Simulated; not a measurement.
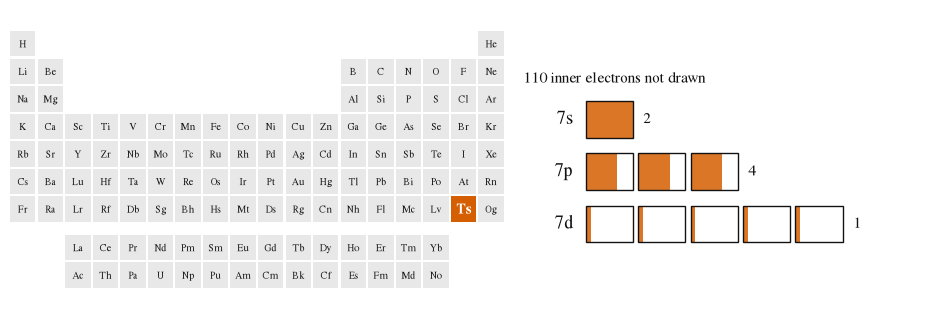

Figure 1. Left, the place of tennessine in the periodic table; right, the outer shells as the input fills them: a box for each of the 2l + 1 orbitals, shaded by the share of the shell that is filled, with the electron count at the right.

## Run report: Ts, atomic calculation

System: Ts, configuration [Rn] 5f14 6d10 7s2 7p4 7d1.
Method: scalar-relativistic Kohn-Sham, HCTH/407, spin-polarised, spherical densities, point nucleus (a radial solver).

**The input**
```
Z 117
configuration [Rn] 5f14 6d10 7s2 7p4 7d1
relativity scalar-relativistic
functional hcth_407
spin polarised
nucleus point
c 137.035999084
```

Energies in input and log are in hartree, lengths in bohr.

**Log**
```
1s      1   1.0000       -8091.89488709
2s      1   1.0000       -1689.73651702
2p      1   3.0000       -1206.64086075
3s      1   1.0000        -458.00478902
3p      1   3.0000        -330.34241349
3d      1   5.0000        -263.72137096
4s      1   1.0000        -134.44178435
4p      1   3.0000         -93.37584817
4d      1   5.0000         -68.08469805
4f      1   7.0000         -45.49473488
5s      1   1.0000         -37.04070592
5p      1   3.0000         -23.23872641
5d      1   5.0000         -13.84707371
5f      1   7.0000          -5.37092465
6s      1   1.0000          -7.93326866
6p      1   3.0000          -3.97307813
6d      1   5.0000          -1.32182594
7s      1   1.0000          -1.10142880
7p      1   3.0000          -0.37152140
7d      1   1.0000          -0.02582130
1s      2   1.0000       -8091.89384857
2s      2   1.0000       -1689.73594777
2p      2   3.0000       -1206.64007958
3s      2   1.0000        -458.00416889
3p      2   3.0000        -330.34178565
3d      2   5.0000        -263.72081845
4s      2   1.0000        -134.44104203
4p      2   3.0000         -93.37505499
4d      2   5.0000         -68.08386797
4f      2   7.0000         -45.49394130
5s      2   1.0000         -37.03924470
5p      2   3.0000         -23.23735542
5d      2   5.0000         -13.84530335
5f      2   7.0000          -5.36854251
6s      2   1.0000          -7.92934623
6p      2   3.0000          -3.97065868
7s      2   1.0000          -1.06454756
7p      2   1.0000          -0.31096924
7d      2   0.0000          -0.11337307
Etot 2.364284043008952e+18
Ekin 43738176567.43045
Encl -300834503714.1527
Eh 2.3642855157046057e+18
Exc -1215599326518.5984
err 8625891902134.147
it 104
```

**What the run reported**

- outcome: not converged
- total energy: 2364284043008951808.0000 hartree
- kinetic energy: 43738176567.4305 hartree
- electron–nucleus energy: −300834503714.1527 hartree
- Hartree energy: 2364285515704605696.0000 hartree
- exchange–correlation energy: −1215599326518.5984 hartree
- SCF iterations: 104
- hardware: 1 CPU thread, shared host
- wall time: 3.1 s

**Diagnosis**

The run did not meet its convergence test in 104 iterations, so its last values are not results.
